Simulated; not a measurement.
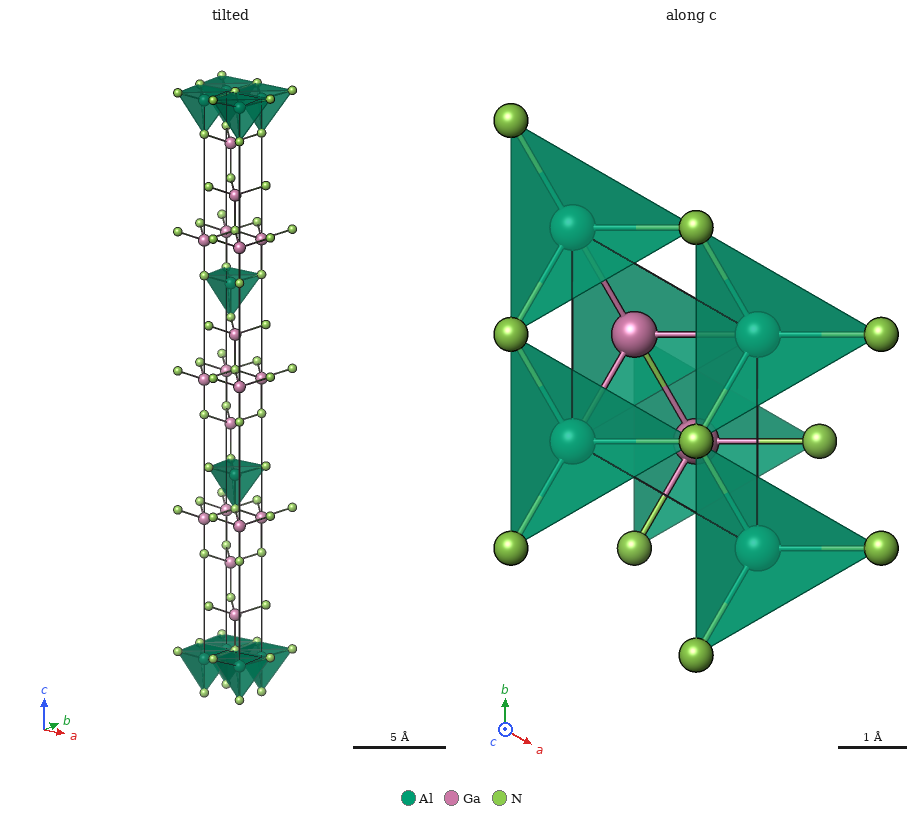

Drawn in the polyhedral manner and seen slightly off an axis and along the c axis. The frame is the conventional unit cell; atoms at its boundary are shown with their periodic copies. Some atoms of the next cells are drawn as well.

AlGa$_{3}$N$_{4}$, space group R3m (No. 160), a = 3.16 Å, b = 3.16 Å, c = 30.95 Å, α = 90.00°, β = 90.00°, γ = 120.00°.

Method used: difference of finished runs, DFT, HSE06, plane waves, PAW. It ran with E_cut = 420 eV.

### Does it come out as a metal, or with a gap?

An insulator at this level, with a gap of 3.44 eV.

The initial geometry was a structure type filled with these elements by a generator (whether the compound takes this form wasn't checked). Earlier steps of the study may have refined or changed the cell and positions. A calculation with the program used it as input.
